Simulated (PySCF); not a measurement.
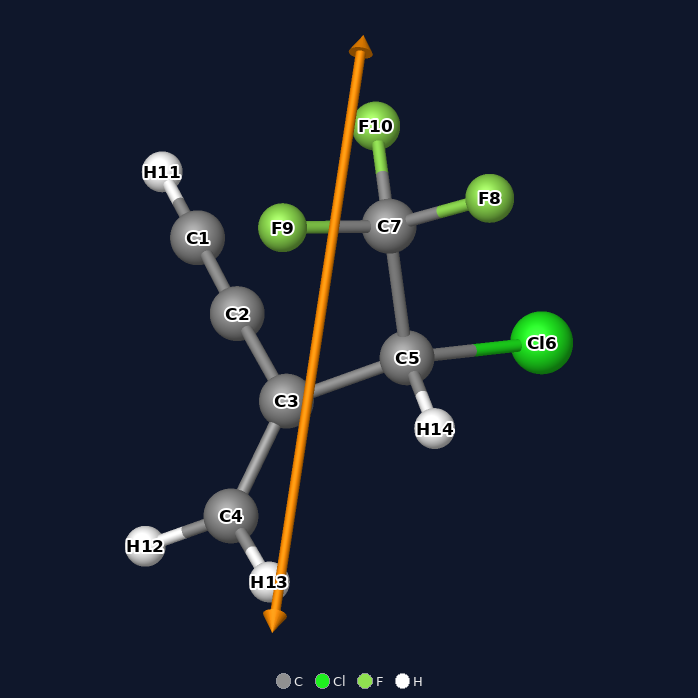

The double arrow shows the direction of the transition dipole to excited singlet state 2 (its length means nothing). Computed geometry: GFN2-xTB optimisation. No frequency run is at hand to confirm it as a minimum. Method: TDDFT PBE0/def2-SVPD, vertical, gas phase, core orbitals frozen in the response (PySCF 2.14.0).

> Give its energy, strength and character.

5.46 eV (227 nm), oscillator strength 0.20, mainly HOMO → LUMO (weight 0.87); transition dipole 3.07 D.

Time and hardware: the TDDFT PBE0/def2-SVPD run behind this (14 atoms in its input) took 76 s on one thread of Arm Neoverse V1, with a peak memory of 1 GiB. The host was shared with other jobs.
